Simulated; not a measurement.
# Amorphous silicon: distribution of bond angles

Amorphous silicon at 2.37 g/cm³. 132 atoms were melted at 2500 K with the modified Tersoff potential of Kumagai and co-workers (2007) and cooled to 300 K at 20 K/ps. After that cell and atoms were relaxed with LDA, which took the density from 2.26 to 2.37 g/cm³.

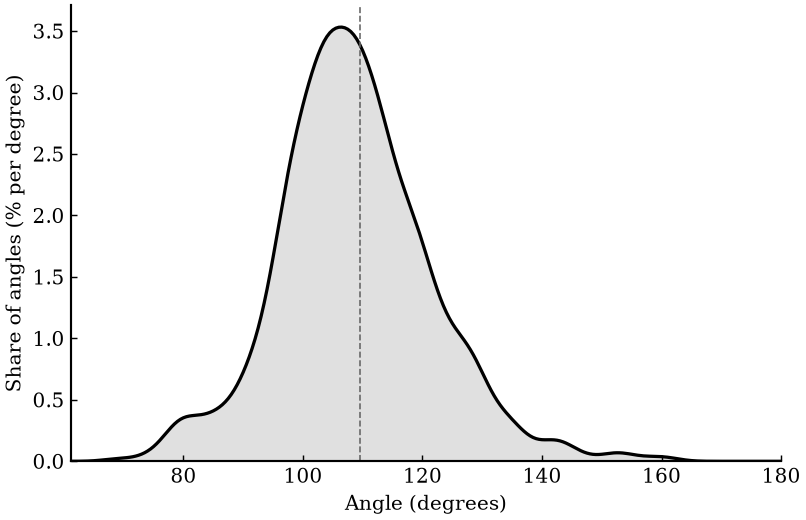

The Si–Si–Si angles average 108.7° with a standard deviation of 12.8°; 126 of the 132 atoms have four neighbours, and a regular tetrahedron has 109.5° (dashed). The curve is smoothed by 2.5°.

Unless a measurement is named, the values are calculated.

Cost of the run (cell relaxation, LDA, Si, 132 atoms, k-mesh 1×1×1, cutoff 420 eV): 5.4 min of wall time on 4 threads of Arm Neoverse V1, shared host.
